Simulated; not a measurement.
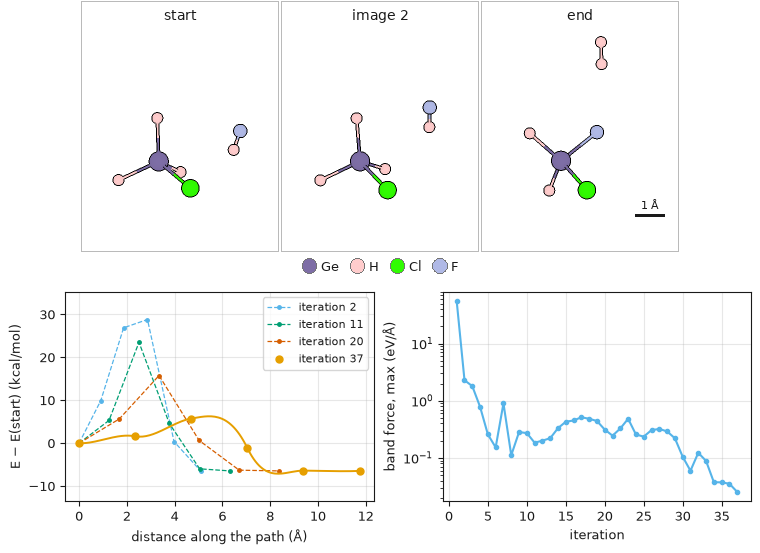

NEB run on GeH4ClF. Images are numbered from 0 (start) to 5 (end). The plot follows the band through its iterations. A ball-and-stick model, seen from a free direction.

Theory: RKS PBE/def2-SVP. Run with 4 movable images; no climbing image; force threshold 0.03 eV/Å; iteration limit 60; starting path through a guess of the saddle point.

> Judge this run.

The run is converged, with reservations. The band converged in 37 iterations. The largest component of the band force went from 55 to 0.025 eV/Å. No image climbed, so unless symmetry puts the highest image on the saddle point, the true maximum along this path can be higher. The first iteration put the highest image at 140.9 kcal/mol. Forward barrier 5.8 kcal/mol, backward barrier 12.2 kcal/mol, with image 2 at the top; the reaction energy is −6.4 kcal/mol.

The PBE/def2-SVP path search behind this (7 atoms in its input) needed 2.9 min of wall time on 2 threads of Arm Neoverse V1, with a peak memory of 0.12 GiB. The host was shared with other jobs. The program was a development build.
